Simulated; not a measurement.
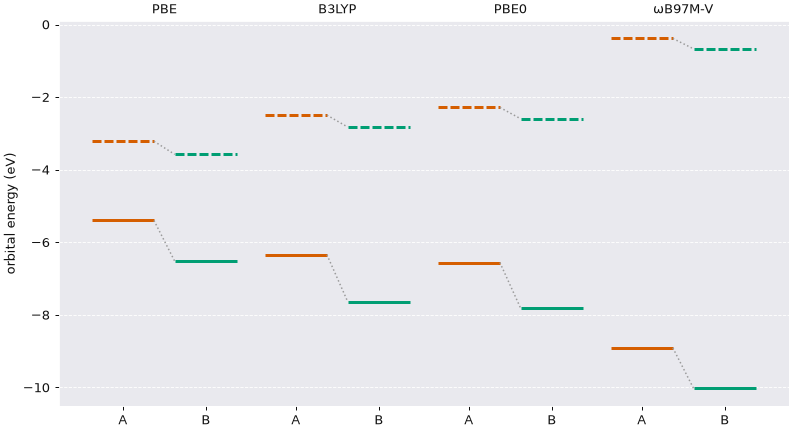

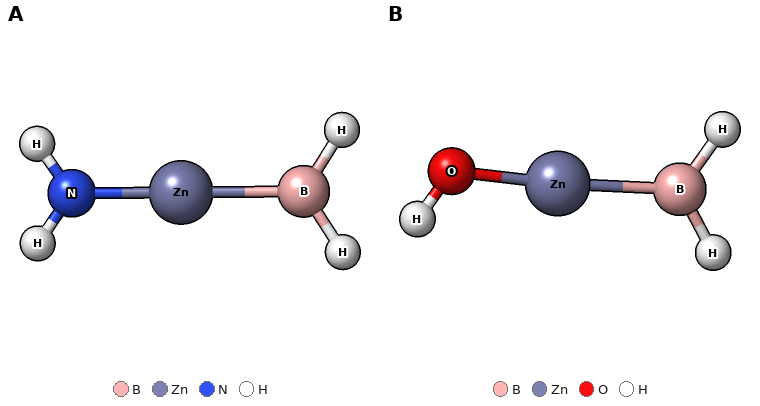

One change: A, ZnBNH₄ (SMILES [BH2][Zn][NH2]), becomes B, ZnBH₃O (SMILES [BH2][Zn][OH]). NH₂ on Zn is replaced by OH. HOMO (solid) and LUMO (dashed) computed in def2-TZVPP at PBE0-D4/def2-TZVP geometries, both minima by their frequencies, gas phase.

What does the change do to HOMO and LUMO?

Answer. PBE: the HOMO falls by 1.12 eV, the LUMO falls by 0.36 eV, and the separation goes from 2.18 to 2.94 eV. B3LYP: the HOMO falls by 1.29 eV, the LUMO falls by 0.33 eV, and the separation goes from 3.85 to 4.81 eV. PBE0: the HOMO falls by 1.26 eV, the LUMO falls by 0.31 eV, and the separation goes from 4.27 to 5.22 eV. ωB97M-V: the HOMO falls by 1.12 eV, the LUMO falls by 0.29 eV, and the separation goes from 8.52 to 9.36 eV.

Do the functionals agree on the effect?

Answer. They agree on the direction for both levels; the HOMO shift lies between −1.29 and −1.12 eV and the LUMO shift between −0.36 and −0.29 eV, while the separations themselves differ by up to 6.4 eV between functionals.
